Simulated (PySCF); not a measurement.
**NMR shielding calculation, with input and output: C4H9FSi**

- system: C4H9FSi
- method: GIAO wB97X-D/SBKJC-VDZ NMR shielding, non-relativistic, gas phase (PySCF 2.14.0)

The run did not end well. The geometry comes from this level: GFN2-xTB, altered.

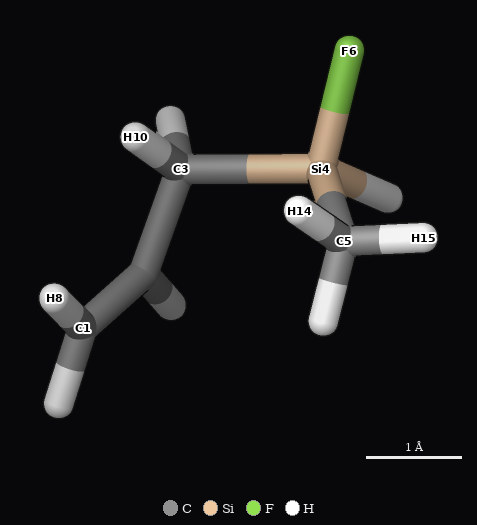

**Figure 1.** The input geometry (stick view, seen at a tilt; atoms are numbered from 1 in the order of the input).

### Input file
```
{"job": {"kind": "nmr", "xc": "wB97X-D", "basis": "SBKJC-VDZ", "pop": false, "scf": {"max_cycle": 8}}, "charge": 0, "multiplicity": 1}
C      1.627358     0.888466     0.161162
C      1.290591    -0.105851     0.042914
C      0.412718    -0.605596     0.674085
Si    -0.857872    -0.785306    -0.150442
C     -1.441129     0.544587    -0.575090
F     -1.713742    -1.362262     0.636473
H      2.257832     1.219216    -0.323576
H      1.286186     1.414099     0.753600
H      1.647434    -0.614576    -0.560016
H      0.238164    -0.116079     1.375893
H      0.672117    -1.388713     0.960535
H     -0.732900    -1.545968    -1.026607
H     -0.891670     0.981565    -1.086319
H     -1.615288     1.046334     0.113651
H     -2.183330     0.436476    -1.013792
```

The first line tells a small driver script what to run in PySCF; the rest is the geometry in Å.

Launched with:
```bash
OMP_NUM_THREADS=1 python <driver script> task.json out
```

### Log
```
final grid: 116712 points
cycle   1  E = -54.4178563039  dE = -1.030e+00  |g| = 1.522e+00  |ddm| = 1.467e+01
cycle   2  E = -54.5811205526  dE = -1.633e-01  |g| = 1.135e+00  |ddm| = 5.761e+00
cycle   3  E = -54.8360141510  dE = -2.549e-01  |g| = 3.446e-02  |ddm| = 2.098e+00
cycle   4  E = -54.8364462504  dE = -4.321e-04  |g| = 1.518e-02  |ddm| = 4.119e-01
cycle   5  E = -54.8365142988  dE = -6.805e-05  |g| = 2.839e-03  |ddm| = 6.108e-02
cycle   6  E = -54.8365182105  dE = -3.912e-06  |g| = 7.783e-04  |ddm| = 3.665e-02
cycle   7  E = -54.8365185088  dE = -2.983e-07  |g| = 2.125e-04  |ddm| = 4.734e-03
cycle   8  E = -54.8365185271  dE = -1.828e-08  |g| = 2.720e-05  |ddm| = 2.107e-03
SCF not converged, last energy = -54.8365185271
```

### Outcome

```tsv
quantity	value
outcome	not converged
total energy	−54.836519 hartree
HOMO	−9.12 eV
LUMO	3.76 eV
dipole moment	1.46 D
hardware	1 CPU thread, shared host
wall time	2.4 s
peak memory	0.5 GiB
```

Some settings of this run were drawn to be unusual or wrong. The run did not converge. At least one of its steps failed, so the values that rest on that step are not results.

Hardware: one thread of Arm Neoverse V2. The machine was shared with other jobs.
